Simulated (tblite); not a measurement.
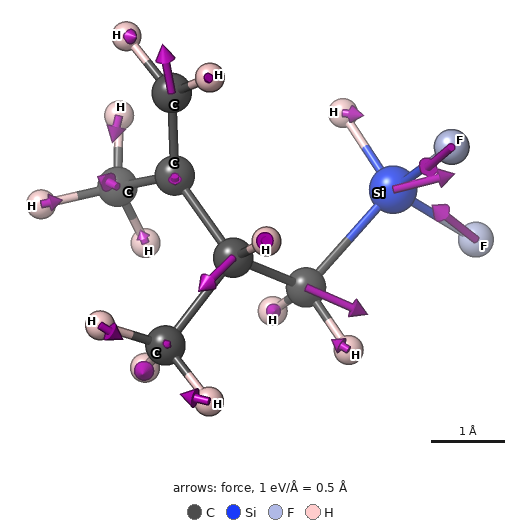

Starting geometry of C$_{6}$H$_{12}$F$_{2}$Si with the computed forces as purple arrows. The picture is a ball-and-stick view, seen at a tilt.

These are results of GFN2-xTB geometry optimisation, gas phase (tblite 0.8.0), not measurements. 

Is this structure relaxed? If not, where do the atoms go?

It isn't relaxed: the largest force vector, on an F atom, is 2.09 eV/Å. The final displacements have little in common with the starting forces (cosine between the two patterns 0.26). The largest move after the best rigid fit is that of an H atom, 0.53 Å. By element the largest moves are H 0.53 Å, F 0.30 Å, C 0.15 Å, Si 0.04 Å. Near-neighbour distances that change, for instance: F–Si 1.703 → 1.604 Å, F–Si 1.686 → 1.601 Å, C–C 1.493 → 1.538 Å, C–C 1.480 → 1.510 Å. Among the angles between lasting bonds that change: C–Si–H 109.5° → 120.3°, F–Si–F 108.1° → 101.7°, C–C–H 105.9° → 110.6°. Among other motions, groups turn about C–C by about 30°. The energy falls by 0.628 eV in 88 geometry steps. The run took 0.73 s on 1 thread of Arm Neoverse V1, on a shared host.
